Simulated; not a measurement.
**HfO2 (model cell, started as CdI2 type): phonons and vibrational spectra**

Aim: the vibrations of HfO2 (model cell, started as CdI2 type), their spectra, and whether the structure is stable.

Main program and level: unnamed code; DFT PBEsol, scalar-relativistic, plane waves, PAW.

The structure was built from a prototype and need not be the compound's stable phase.

## 1. The structure

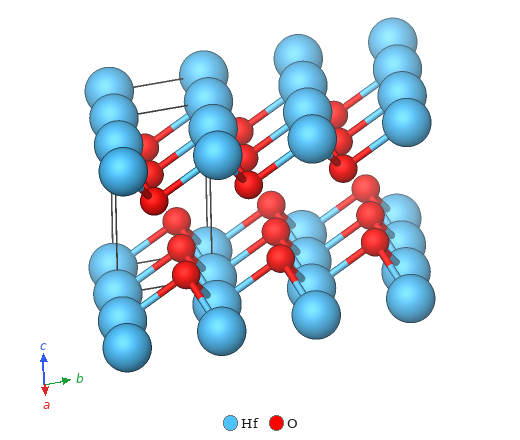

The cell as given, slightly off an axis (hafnium blue, oxygen red). 3×3×1 cells are drawn. Bonds to atoms that aren't drawn are left out. Some periodic images of atoms are drawn too.

As a file:

```cif
data_structure
_symmetry_space_group_name_H-M 'P-3m1'
_symmetry_Int_Tables_number 164
_cell_length_a 3.0595
_cell_length_b 3.0595
_cell_length_c 4.9564
_cell_angle_alpha 90.000
_cell_angle_beta 90.000
_cell_angle_gamma 120.000
_cell_volume 40.18
loop_
_atom_site_label
_atom_site_type_symbol
_atom_site_symmetry_multiplicity
_atom_site_Wyckoff_symbol
_atom_site_fract_x
_atom_site_fract_y
_atom_site_fract_z
_atom_site_occupancy
Hf1 Hf 1 a 0.00000 0.00000 0.00000 1
O1 O 2 d 0.33333 0.66667 0.25000 1
```

## 2. Coarse relaxation

A rough relaxation comes first, because large forces or stress need no tight tolerances yet.

The input, input.yaml:

```yaml
crystal:
  lattice:
    - [3.0595, 0.0, 0.0]
    - [-1.52975, 2.6496, 0.0]
    - [0.0, 0.0, 4.95639]
  atoms:
    - { symbol: Hf, position: [0.0, 0.0, 0.0] }
    - { symbol: O, position: [0.333333, 0.666667, 0.25] }
    - { symbol: O, position: [0.666667, 0.333333, 0.75] }
kpoints:
  mp_grid: { grid: [9, 9, 4] }
hamiltonian:
  xc: pbesol
scf:
  occupations: { method: gaussian, width: 0.1 }
output:
  forces: true
  stress: true
  eigenvalues: true
relax:
  adjacent_minimum: "off"
  f_tol: 0.05
  max_steps: 80
  cell: { stress_tol: 0.5 }
```

Command:

```sh
$ dft run input.yaml --threads 4 --pin off --max-ram 7168MiB --backend cpu --events-out ev --progress --plain --runs-dir out
```

Numbers of over 12 decimals in the logs are rounded to 6 here.

The program printed:

```text
[...]
F+E_penalty+E_count = -16724.46114881 eV   max|allowed force component| = 1.854e-3 eV/Å   (the final SCF, on the basis selected at the relaxed cell)
  cell:  # Å, volume = 44.3003 Å³
    - [3.218758, 0, 0]
    - [-1.609379, 2.787526, 4.728806387017562e-18]
    - [0, 8.845783438919273e-18, 4.937415]
  atoms:
    - { symbol: Hf, position: [0, 0, -3.733305304281128e-18] }
    - { symbol: O, position: [0.333333, 0.666667, 0.195408] }
    - { symbol: O, position: [0.666667, 0.333333, 0.804592] }
[key lines of the parts left out:]
SCF converged after 6 iterations
Free energy (F): -16724.461149 eV
Fermi energy:    11.227989 eV
P = ⅓ Tr σ = 0.1575 GPa (1.575 kbar)
```

Elapsed: 6.6 s, on 4 threads of Arm Neoverse V1, shared host; peak memory 0.37 GiB; 23 s of CPU time.

Step by step:

```csv
step,energy less that of the first step (eV),largest force component (eV/Å),pressure (GPa),volume (Å³)
1,0.0000,3.5704,-6.31,40.18
2,-1.0018,0.5709,-0.71,42.17
3,-1.0227,0.0427,0.66,43.69
4,-1.0219,0.0259,-0.43,43.92
5,-1.0225,0.0004,0.00,43.82
6*,-1.0513,0.0062,0.93,43.82
7,-1.0505,0.0020,0.13,44.30
8*,-1.0527,0.0019,0.16,44.30
```

Relaxation steps marked * repeat the geometry before them on a plane-wave basis chosen anew for their cell, so energy and pressure can jump there.

Forces are held to the 12 operations that the run works with; a distortion that breaks them can't arise in this run.

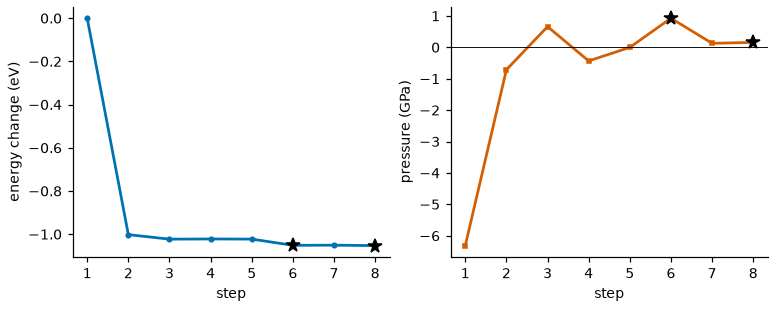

Energy and pressure along the relaxation. Stars mark steps on a basis chosen anew.

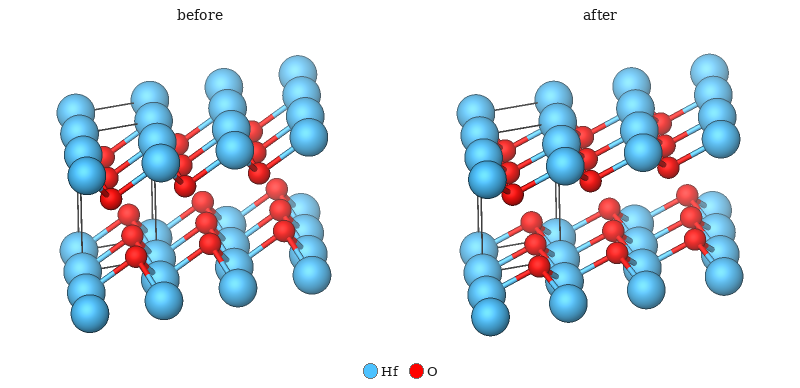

The structure before and after the relaxation, drawn at the same scale. Bonds to atoms that aren't drawn are left out.

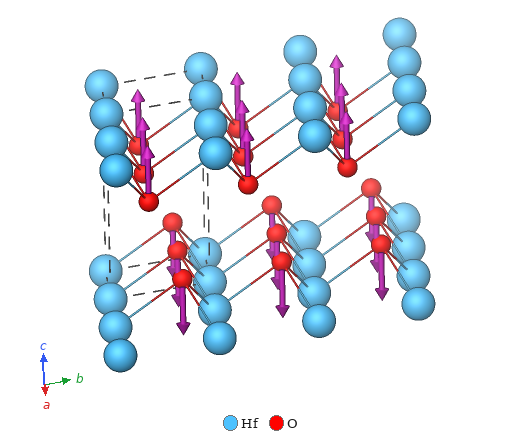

Displacements in the relaxation, exaggerated, measured against the changing cell; the longest in the cell stands for 0.27 Å. Bonds to atoms that aren't drawn are left out. 3×3×1 cells are drawn. Some periodic images of atoms are drawn too.

```
conventional cell, symmetrised  before  after   change
                         a (Å)   3.059  3.219   +5.2 %
                         b (Å)   3.059  3.219   +5.2 %
                         c (Å)   4.956  4.937   -0.4 %
              volume (Å³/atom)   13.39  14.77  +10.3 %
```

The atoms that moved most (Å, as changes of fractional coordinates times the final cell):

```csv
atom,dx,dy,dz,length
O3,0.000,0.000,0.270,0.270
O2,0.000,0.000,-0.270,0.270
```

Final coordinates:

```xyz
3
Lattice="3.2188 0.0000 0.0000 -1.6094 2.7875 0.0000 0.0000 0.0000 4.9374" Properties=species:S:1:pos:R:3 pbc="T T T"
Hf    0.0000    0.0000    0.0000
O     0.0000    1.8584    0.9648
O     1.6094    0.9292    3.9726
```

A gap read on the k-mesh alone can miss the band edges.

This step gave:

```
pressure           : 0.1575 GPa
gap on the k-mesh  : 4.690 eV
volume per atom    : 14.77 Å³
direct gap on mesh : 4.980 eV
```

In this step the volume went from 13.39 to 14.77 Å³/atom.

## 3. Relaxation

Harmonic phonons are second derivatives at a point where the forces vanish, and they are wanted at zero stress, so atoms and cell are relaxed first.

The input, input.yaml:

```yaml
crystal:
  lattice:
    - [3.2187576262, 0.0, 0.0]
    - [-1.6093788131, 2.7875258729, 0.0]
    - [0.0, 0.0, 4.9374152002]
  atoms:
    - { symbol: Hf, position: [0.0, 0.0, 0.0] }
    - { symbol: O, position: [0.3333333333, 0.6666666667, 0.1954076401] }
    - { symbol: O, position: [0.6666666667, 0.3333333333, 0.8045923599] }
kpoints:
  mp_grid: { grid: [9, 9, 4] }
hamiltonian:
  xc: pbesol
scf:
  occupations: { method: gaussian, width: 0.02 }
output:
  forces: true
  stress: true
  eigenvalues: true
  write_density: true
  write_potential: true
  elf: true
  volumetric_format: npy
relax:
  adjacent_minimum: "off"
  f_tol: 0.005
  max_steps: 80
  cell: { stress_tol: 0.05 }
```

The program printed:

```text
[...]
Crystal: 3 atoms, lattice volume = 44.300 Å³
Basis set: ecut = 420 eV, 881 PW (Γ), exchange–correlation on 48×48×72 points (8 copies of the dense FFT grid, shifted against one another)
Bands: 23, of which v1, the nominal top of the filled ones, is band 19 counted from 1 (18 counted from 0)
Symmetry: 12 space group operations
[...]
k-points: 43 of 324
[...]
SCF iter   1: F=—  HF=-16724.483980 eV  |F-HF|=—  |Δ(HF+E_count)|=         —  Δρ=1.58e-2  dr2=9.57e-2  ethr=1.77e-3  ⟨swp⟩=5.9  Hψ=3930  notcnv=0
[...]
SCF iter   7: F=-16724.461149 eV  HF=-16724.461149 eV  |F-HF|=2.55e-8  |Δ(HF+E_count)|=   2.42e-7  Δρ=5.87e-6  dr2=1.47e-8  ethr=2.63e-10  ⟨swp⟩=10.5  Hψ=7701  notcnv=0
SCF 1 converged in 7 iterations: F = -16724.461149 eV  dr2 = 1.47e-8
[...]
relax step   1: F+E_penalty+E_count = -16724.46114880 eV  Δ(F+E_penalty+E_count) = +0.000e0 eV  max|allowed force component| = 1.864e-3 eV/Å  Δτ_max = 0.0000 Å  P = +0.157 GPa  Ω = 44.300 Å³  (7 SCF iters, dr2 threshold 1.00e-7 eV, accepted)
Crystal: 3 atoms, lattice volume = 44.586 Å³
[...]
SCF iter   6: F=-16724.460261 eV  HF=-16724.460261 eV  |F-HF|=1.11e-7  |Δ(HF+E_count)|=   4.32e-7  Δρ=1.31e-5  dr2=5.78e-8  ethr=3.65e-10  ⟨swp⟩=10.4  Hψ=7847  notcnv=0
SCF 2 converged in 6 iterations: F = -16724.460261 eV  dr2 = 5.78e-8
  Residual-converged pass: ⟨swp⟩=1.0  Hψ=1162  notcnv=0  max |occ|·‖R‖ = 7.0e-9 eV (tolerance 1.0e-8 eV)  dr2=5.78e-8  dr2_onsite=1.08e-8  max |Δocc| = 0.0e0
relax step   2: F+E_penalty+E_count = -16724.46026141 eV  Δ(F+E_penalty+E_count) = +8.874e-4 eV  max|allowed force component| = 8.162e-3 eV/Å  Δτ_max = 0.0065 Å  P = -0.000 GPa  Ω = 44.586 Å³  energy of the carried Pulay correction = -1.165e-3 eV  (6 SCF iters, dr2 threshold 1.39e-7 eV, accepted)
Crystal: 3 atoms, lattice volume = 44.845 Å³
[...]
SCF iter   6: F=-16724.459355 eV  HF=-16724.459355 eV  |F-HF|=8.87e-8  |Δ(HF+E_count)|=   2.73e-7  Δρ=1.18e-5  dr2=4.91e-8  ethr=2.25e-10  ⟨swp⟩=10.2  Hψ=7728  notcnv=0
SCF 3 converged in 6 iterations: F = -16724.459355 eV  dr2 = 4.91e-8
[...]
relax step   3: F+E_penalty+E_count = -16724.45935466 eV  Δ(F+E_penalty+E_count) = +9.068e-4 eV  max|allowed force component| = 2.598e-3 eV/Å  Δτ_max = 0.0050 Å  P = -0.010 GPa  Ω = 44.845 Å³  energy of the carried Pulay correction = -2.210e-3 eV  (6 SCF iters, dr2 threshold 8.56e-8 eV, accepted)
[... from here on, the SCF cycles and remarks between the steps are left out ...]
relax step   4: F+E_penalty+E_count = -16724.46186920 eV  Δ(F+E_penalty+E_count) = -2.515e-3 eV  max|allowed force component| = 2.751e-3 eV/Å  Δτ_max = 0.0000 Å  P = +0.085 GPa  Ω = 44.845 Å³  stress off target by 1.48e-1 GPa  SCF on the basis re-selected at this cell (its energy is not comparable with the rows above)  (8 SCF iters)
relax step   5: F+E_penalty+E_count = -16724.46062650 eV  Δ(F+E_penalty+E_count) = +1.243e-3 eV  max|allowed force component| = 2.784e-3 eV/Å  Δτ_max = 0.0078 Å  P = +0.056 GPa  Ω = 45.205 Å³  energy of the carried Pulay correction = -1.484e-3 eV  (7 SCF iters, dr2 threshold 5.45e-8 eV, accepted)
relax step   6: F+E_penalty+E_count = -16724.45998110 eV  Δ(F+E_penalty+E_count) = +6.454e-4 eV  max|allowed force component| = 3.388e-2 eV/Å  Δτ_max = 0.0008 Å  P = -0.233 GPa  Ω = 45.347 Å³  energy of the carried Pulay correction = -2.086e-3 eV  (7 SCF iters, dr2 threshold 1.16e-8 eV, rejected (line search))
relax step   7: F+E_penalty+E_count = -16724.46035994 eV  Δ(F+E_penalty+E_count) = +2.666e-4 eV  max|allowed force component| = 2.264e-4 eV/Å  Δτ_max = 0.0012 Å  P = +0.009 GPa  Ω = 45.272 Å³  energy of the carried Pulay correction = -1.767e-3 eV  (9 SCF iters, accepted)
relax step   8: F+E_penalty+E_count = -16724.45997964 eV  Δ(F+E_penalty+E_count) = +3.803e-4 eV  max|allowed force component| = 1.461e-4 eV/Å  Δτ_max = 0.0019 Å  P = +0.001 GPa  Ω = 45.363 Å³  energy of the carried Pulay correction = -2.155e-3 eV  (8 SCF iters, accepted)
relax step   9: F+E_penalty+E_count = -16724.46226802 eV  Δ(F+E_penalty+E_count) = -2.288e-3 eV  max|allowed force component| = 2.856e-5 eV/Å  Δτ_max = 0.0000 Å  P = +0.043 GPa  Ω = 45.363 Å³  stress off target by 1.14e-1 GPa  SCF on the basis re-selected at this cell (its energy is not comparable with the rows above)  (6 SCF iters)
relax step  10: F+E_penalty+E_count = -16724.46099493 eV  Δ(F+E_penalty+E_count) = +1.273e-3 eV  max|allowed force component| = 1.026e-3 eV/Å  Δτ_max = 0.0070 Å  P = +0.023 GPa  Ω = 45.703 Å³  energy of the carried Pulay correction = -1.422e-3 eV  (7 SCF iters, dr2 threshold 3.23e-8 eV, accepted)
relax step  11: F+E_penalty+E_count = -16724.46055553 eV  Δ(F+E_penalty+E_count) = +4.394e-4 eV  max|allowed force component| = 4.986e-4 eV/Å  Δτ_max = 0.0021 Å  P = +0.000 GPa  Ω = 45.806 Å³  energy of the carried Pulay correction = -1.870e-3 eV  (9 SCF iters, accepted)
relax step  12: F+E_penalty+E_count = -16724.46249710 eV  Δ(F+E_penalty+E_count) = -1.942e-3 eV  max|allowed force component| = 4.080e-4 eV/Å  Δτ_max = 0.0000 Å  P = +0.018 GPa  Ω = 45.806 Å³  stress off target by 7.47e-2 GPa  SCF on the basis re-selected at this cell (its energy is not comparable with the rows above)  (6 SCF iters)
relax step  13: F+E_penalty+E_count = -16724.46142817 eV  Δ(F+E_penalty+E_count) = +1.069e-3 eV  max|allowed force component| = 1.714e-3 eV/Å  Δτ_max = 0.0055 Å  P = +0.006 GPa  Ω = 46.082 Å³  energy of the carried Pulay correction = -1.139e-3 eV  (7 SCF iters, dr2 threshold 1.39e-8 eV, accepted)
[...]
SCF iter   6: F=-16724.462655 eV  HF=-16724.462655 eV  |F-HF|=5.09e-11  |Δ(HF+E_count)|=  6.91e-10  Δρ=1.84e-7  dr2=2.42e-11  ethr=1.00e-12  ⟨swp⟩=5.3  Hψ=5690  notcnv=0
SCF 14 converged in 6 iterations: F = -16724.462655 eV  dr2 = 2.42e-11
relax step  14: F+E_penalty+E_count = -16724.46265549 eV  Δ(F+E_penalty+E_count) = -1.227e-3 eV  max|allowed force component| = 1.561e-3 eV/Å  Δτ_max = 0.0000 Å  P = +0.019 GPa  Ω = 46.082 Å³  stress off target by 4.51e-2 GPa  SCF on the basis re-selected at this cell (its energy is not comparable with the rows above)  (6 SCF iters)
[...]
SCF converged after 6 iterations
Free energy (F): -16724.462655 eV
[...]
Internal energy: -16724.462655 eV  (E = F + TS)
E sigma→0 (E₀):  -16724.462655 eV
Fermi energy:    10.586693 eV
[...]
--- Forces (eV/Å), atoms counted from 1 ---
  atom   1  Hf     0.00000000     0.00000000     0.00000000
  atom   2  O     -0.00000000     0.00000000    -0.00156147
  atom   3  O      0.00000000    -0.00000000     0.00156147
  max |Σ_I F_I| component: 4.63e-18 eV/Å
--- Stress (GPa, compression-positive) ---
        0.005741       0.000000       0.000000
        0.000000       0.005741       0.000000
        0.000000       0.000000       0.045121
  P = ⅓ Tr σ = 0.0189 GPa (0.189 kbar)
--- Band table (eV; the first three rows and the last of 43) ---
  k-point 0: bands = [... 15 lower, 4.6022, 7.9104, 7.9921, 7.9921, 13.3582, 13.3582, 13.4580, 16.0331]
  k-point 1: bands = [... 15 lower, 4.8049, 7.5652, 7.9820, 7.9820, 13.3434, 13.3434, 13.8514, 16.1222]
  k-point 2: bands = [... 15 lower, 5.0573, 7.1844, 7.9718, 7.9718, 13.3287, 13.3287, 14.3059, 16.3247]
  k-point 42: bands = [... 15 lower, 5.2607, 7.0938, 7.0938, 7.4561, 13.4972, 14.7015, 14.7015, 18.5841]
--- Relaxed structure (10 steps of the walk, 9 accepted, 4 SCFs on fresh bases) ---
[...]
cell:  # Å, volume = 46.0819 Å³
    - [3.219159, 0, 1.4323575191529707e-17]
    - [-1.609580, 2.787874, -7.161787595764915e-18]
    - [2.197165679589785e-17, 0, 5.134702]
  atoms:
    - { symbol: Hf, position: [0, 0, 0] }
    - { symbol: O, position: [0.333333, 0.666667, 0.187937] }
    - { symbol: O, position: [0.666667, 0.333333, 0.812063] }
```

Elapsed: 12 s, on 4 threads; peak memory 0.38 GiB; 43 s of CPU time.

Step by step:

```csv
step,energy less that of the first step (eV),largest force component (eV/Å),pressure (GPa),volume (Å³)
1,0.0000,0.0019,0.16,44.30
2,0.0009,0.0082,0.00,44.59
3,0.0018,0.0026,-0.01,44.85
4*,-0.0007,0.0028,0.09,44.85
5,0.0005,0.0028,0.06,45.20
6,0.0012,0.0339,-0.23,45.35
7,0.0008,0.0002,0.01,45.27
8,0.0012,0.0001,0.00,45.36
9*,-0.0011,0.0000,0.04,45.36
10,0.0002,0.0010,0.02,45.70
11,0.0006,0.0005,0.00,45.81
12*,-0.0013,0.0004,0.02,45.81
13,-0.0003,0.0017,0.01,46.08
14*,-0.0015,0.0016,0.02,46.08
```

Relaxation steps marked * repeat the geometry before them on a plane-wave basis chosen anew for their cell, so energy and pressure can jump there. Relaxation step 6 was tried and not accepted.

The run keeps the 12 symmetry operations that it works with, so distortions that break them were not tested.

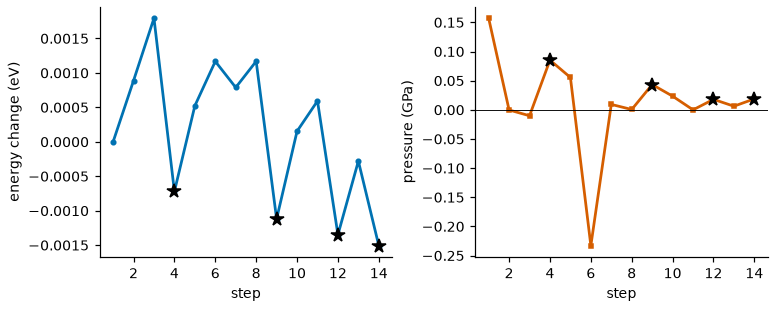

Energy and pressure along the relaxation. Stars mark steps on a basis chosen anew.

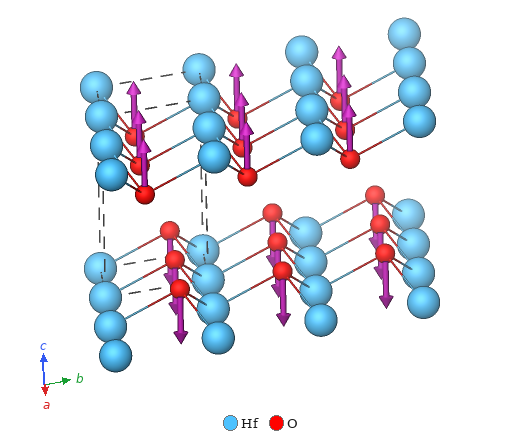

Displacements in the relaxation, exaggerated, measured against the changing cell; the longest in the cell stands for 0.04 Å. Bonds to atoms that aren't drawn are left out. 3×3×1 cells are drawn. Some periodic images of atoms are drawn too.

```
conventional cell, symmetrised  before  after  change
                         a (Å)   3.219  3.219  +0.0 %
                         b (Å)   3.219  3.219  +0.0 %
                         c (Å)   4.937  5.135  +4.0 %
              volume (Å³/atom)   14.77  15.36  +4.0 %
```

The atoms that moved most (Å, as changes of fractional coordinates times the final cell):

```
atom     dx     dy      dz  length
  O2  0.000  0.000  -0.038   0.038
  O3  0.000  0.000   0.038   0.038
```

The relaxed structure:

```xyz
3
Lattice="3.2192 0.0000 0.0000 -1.6096 2.7879 0.0000 0.0000 0.0000 5.1347" Properties=species:S:1:pos:R:3 pbc="T T T"
Hf    0.0000    0.0000    0.0000
O     0.0000    1.8586    0.9650
O     1.6096    0.9293    4.1697
```

Numbers from this step:

- pressure: 0.01887 GPa
- gap on the k-mesh: 4.768 eV
- volume per atom: 15.36 Å³
- direct gap on mesh: 5.021 eV

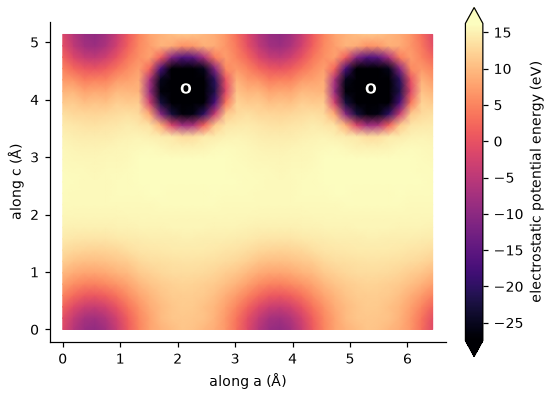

Electrostatic potential energy in the ac plane at fractional y = 0.333, with atoms of O within 0.2 Å of it. With pseudopotentials it is smooth inside the atoms' cores, unlike the true potential.

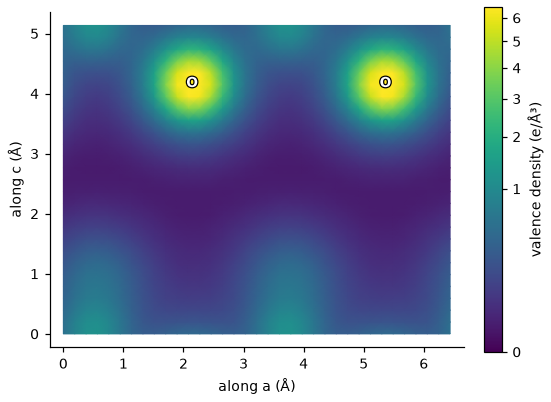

Valence density in the ac plane at fractional y = 0.333, with atoms of O within 0.2 Å of it. It is the smooth field of the valence electrons, not physical close to the nuclei. The colour scale is stretched toward low values.

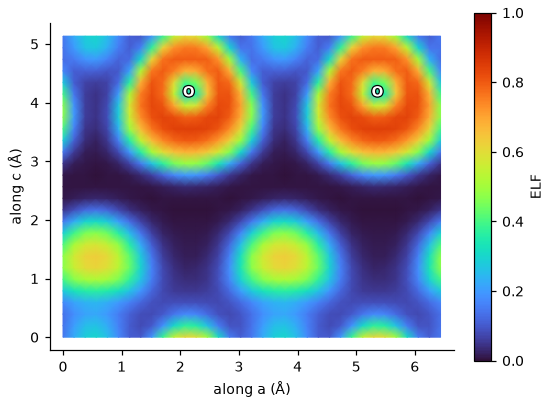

ELF in the ac plane at fractional y = 0.333, with atoms of O within 0.2 Å of it. It is the smooth field of the valence electrons, not physical close to the nuclei.

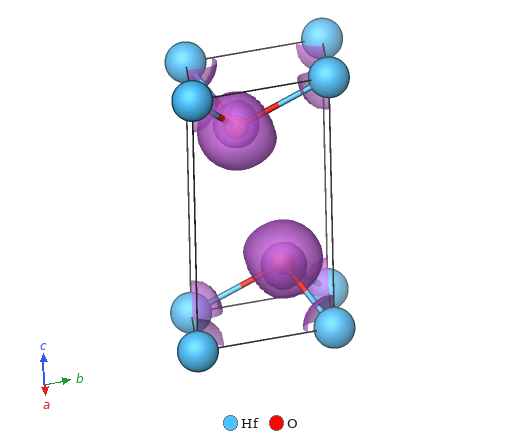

Surface of ELF = 0.78. Bonds to atoms that aren't drawn are left out.

In this step the volume went from 14.77 to 15.36 Å³/atom.

[end of part 1 of 3]

[Logs are printed without paths, hosts, clocks, repeated set-up lines and the standing remarks that a program may print on its own settings, such as how far it seeks lower states.]

[Hosts, paths, dates, database ids (printed as entryN), source tags and the programs' standing remarks are cut or masked in the printed files.]
